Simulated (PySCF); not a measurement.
The calculation's input:

```
{"job": {"kind": "nmr", "xc": "PBE0", "basis": "pcSseg-1"}, "charge": 0, "multiplicity": 1}
C     -2.534063    -1.236984     0.262248
O     -1.118593    -1.295239     0.377958
C     -0.476950    -0.136540     0.056093
F     -0.619522     0.120885    -1.308016
C      1.012886    -0.284957     0.382150
O      1.682408     0.961315     0.450825
C      2.081550     1.481224    -0.737700
F      3.160969     0.810359    -1.223311
F      2.486173     2.736830    -0.519328
H     -2.896502    -2.214418     0.568966
H     -2.941627    -0.462160     0.919337
H     -2.834118    -1.035765    -0.769096
H     -0.906864     0.752652     0.552012
H      1.098218    -0.725212     1.376219
H      1.479988    -0.950607    -0.350364
H      1.318448     1.487560    -1.536067
```

Command:

```sh
OMP_NUM_THREADS=1 python probes_run.py task.json out
```

Geometry: GFN2-xTB.

Method: PBE0/pcSseg-1, SCF density, gas phase, non-relativistic in PySCF 2.14.0.

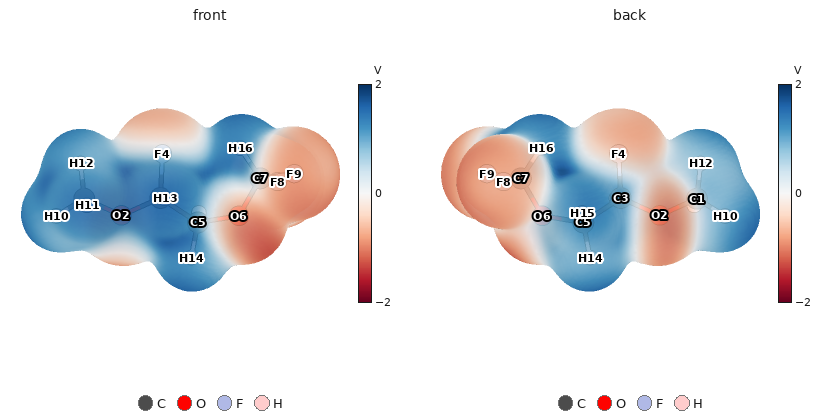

C$_{4}$H$_{7}$F$_{3}$O$_{2}$ (SMILES CO[C@H](F)COC(F)F). The molecular electrostatic potential painted on the density surface at 0.004 e/bohr³, seen from the front and from behind; the colour scale runs from red (negative) to blue (positive).

**Where is the surface potential most negative and most positive?**

The most negative region (about −1.2 V, or −28 kcal/mol for a unit charge) lies over O6, the most positive (about +1.6 V, or +37 kcal/mol for a unit charge) over the C and H atoms. O6 is a likely acceptor of a hydrogen bond.

**What dipole moment does the calculation give?**

Its dipole moment is 3.84 D.

Timing: a run of the PBE0/pcSseg-1 NMR shielding calculation behind this (16 atoms in its input) took 27 s of wall time on one thread of Intel Xeon 6975P-C, with a peak memory of 0.92 GiB. The host was shared with other jobs.
